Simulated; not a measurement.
# Ir/BeO/Os, plane by plane

A film of BeO between Ir and Os, with empty space beyond the electrodes. The atoms were relaxed with PBE.

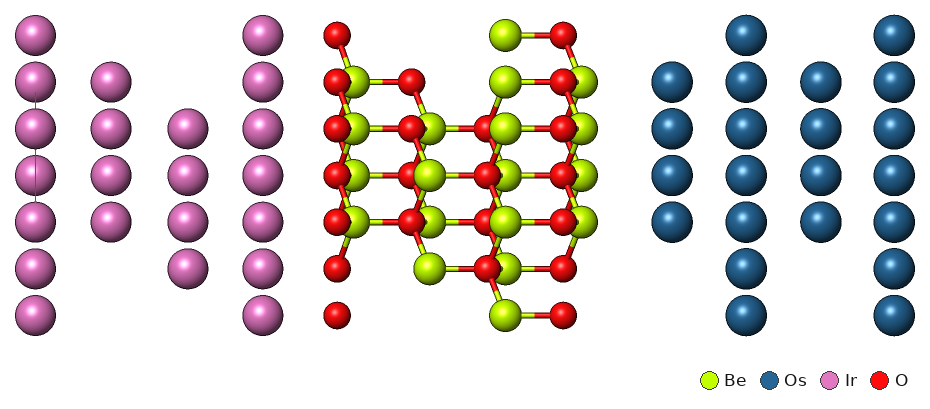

BeO has the zinc-blende structure here. Left to right the picture shows four planes of Ir, eight planes that each hold Be or O, and four planes of Os. From its first to its last plane the BeO film measures 7.12 Å. Next to it the electrodes' nearest planes stand 2.16 Å away on the left and 2.64 Å on the right. To share one net in the plane, the materials are stretched (+) or compressed (−) along the interface: Ir by −0.6 %, BeO by +0.7 % and Os by −1.1 %.

| plane | atoms | distance to the next (Å) |
| --- | --- | --- |
| 1 | 1 Ir | 2.20 |
| 2 | 1 Ir | 2.24 |
| 3 | 1 Ir | 2.18 |
| 4 | 1 Ir | 2.16 |
| 5 | 1 O | 0.48 |
| 6 | 1 Be | 1.69 |
| 7 | 1 O | 0.53 |
| 8 | 1 Be | 1.68 |
| 9 | 1 O | 0.53 |
| 10 | 1 Be | 1.68 |
| 11 | 1 O | 0.53 |
| 12 | 1 Be | 2.64 |
| 13 | 1 Os | 2.16 |
| 14 | 1 Os | 2.18 |
| 15 | 1 Os | 2.14 |
| 16 | 1 Os |  |

The run (relaxation of atoms, PBE, BeIrOsO, 16 atoms, k-mesh 12×12×1, cutoff 420 eV) took 92 s on 4 threads of Intel Xeon Platinum 8259CL at 2.50GHz (Skylake/Cascade Lake), shared host.
